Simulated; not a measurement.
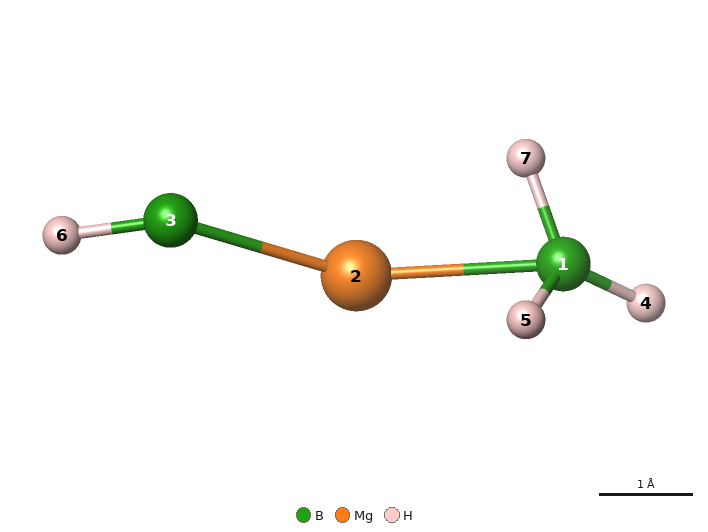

The atoms are numbered. Computed geometry: PBE0-D4/def2-TZVP optimisation. No frequency run is at hand to confirm it as a minimum.

What are the angles Mg2–B1–H4, Mg2–B1–H5, H4–B1–H5, H5–B1–H7, B1–Mg2–B3, Mg2–B3–H6?

```csv
angle,degrees
Mg2–B1–H4,132.8
Mg2–B1–H5,73.3
H4–B1–H5,121.3
H5–B1–H7,116.2
B1–Mg2–B3,145.3
Mg2–B3–H6,136.7
```

Run time: the PBE0-D4/def2-TZVP run behind this (7 atoms in its input) took 25 s of wall time on 2 threads of Arm Neoverse V2. The host was shared, so the time is rough. The program was a development build.
